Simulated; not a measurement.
# PtC (model cell, started as NiAs type), mode at Γ of 341.6i cm⁻¹, pattern of space group no. 186: energy from the parent against largest atomic shift, fitted and tested on a withheld row

System: PtC (model cell, started as NiAs type), mode at Γ of 341.6i cm⁻¹, pattern of space group no. 186, 2 Pt and 2 C in the cell. Cell as run: a = 3.115, b = 3.115, c = 5.187 Å, angles 90.0, 90.0, 120.0°, 4 atoms. From the study “What PtC (model cell, started as NiAs type) distorts into”.

Method: DFT PBEsol, scalar-relativistic, plane waves, PAW. Settings shared by all rows: cutoff 420 eV, 15×15×8 k-mesh, Methfessel-Paxton occupations, smearing width 0.15 eV. Each path keeps the symmetry of its pattern, so a lower phase may lie along a pattern not tried. Spin-orbit coupling is left out, which can matter for the heavy elements here. The starting cell was built on a prototype and not taken from a measurement, so the phase need not exist.

Results; the value marked ? is withheld:

```
largest atomic shift (Å)  energy from the parent (meV/atom)
                       0                               0.00
                    0.04                              -2.18
                    0.08                              -8.38
                    0.14                             -22.29
                    0.22                             -37.51
                    0.32                                  ?
                    0.45                              59.72
```

Q: What energy from the parent should the row at largest atomic shift = 0.32 Å hold? Fit a suitable law to the other rows.

**Law.** Measured from the parent, where it is zero, the energy is expanded in even powers of the amplitude, as for a mode whose two signs are alike. In symbols, E = c2 u² + c4 u⁴ + c6 u⁶, with energy from the parent in meV/atom.

**Fit.** Least squares on 5 rows gives c2 = -1409.8, c4 = 14588.1 and c6 = -30468.

```
largest atomic shift (Å)  computed      fit  computed − fit
                    0.04     -2.18   -2.218           0.038
                    0.08     -8.38   -8.433           0.053
                    0.14    -22.29  -22.257          -0.033
                    0.22    -37.51  -37.515           0.005
                    0.45     59.72   59.720           0.000
```

The quadratic term is negative, so the parent is unstable along this mode; the fit's minimum lies at u = 0.244 Å, 38.7 meV/atom down.

**Prediction.** At largest atomic shift = 0.32 Å the law predicts -24.111 meV/atom. The computed value is -26.17 meV/atom, 2.059 below the prediction (8.5 % of it). The row lies between fitted rows, so this is an interpolation. The miss is 63 times the rms residual of the fit, 0.033.

So the prediction fails: the law follows the fitted rows but not this one.

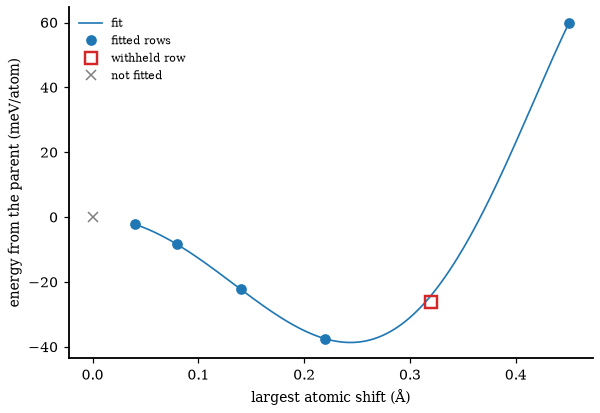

The rows, the fitted law and the withheld row.

Measured cost of this study's runs, whether or not they are used above (PBEsol, PtC, 4 atoms, cutoff 420 eV), all on 4 threads of Intel Xeon 6975P-C (Granite Rapids), shared host:

| run | k-mesh | q-mesh | runs | wall time |
| --- | --- | --- | --- | --- |
| SCF | 9×9×4 | – | 1 | 1 s |
| cell relaxation | 9×9×4 | – | 1 | 7.6 s |
| cell relaxation | 15×15×8 | – | 2 | 10 to 12 s each |
| DFPT phonons | 15×15×8 | 3×3×2 | 1 | 16 min |
| SCF | 15×15×8 | – | 7 | 1.4 to 2.5 s each |

[Logs are printed without paths, hosts, clocks, repeated set-up lines and the standing remarks that a program may print on its own settings, such as how far it seeks lower states.]

[Hosts, paths, dates, database ids (printed as entryN), source tags and the programs' standing remarks are cut or masked in the printed files.]
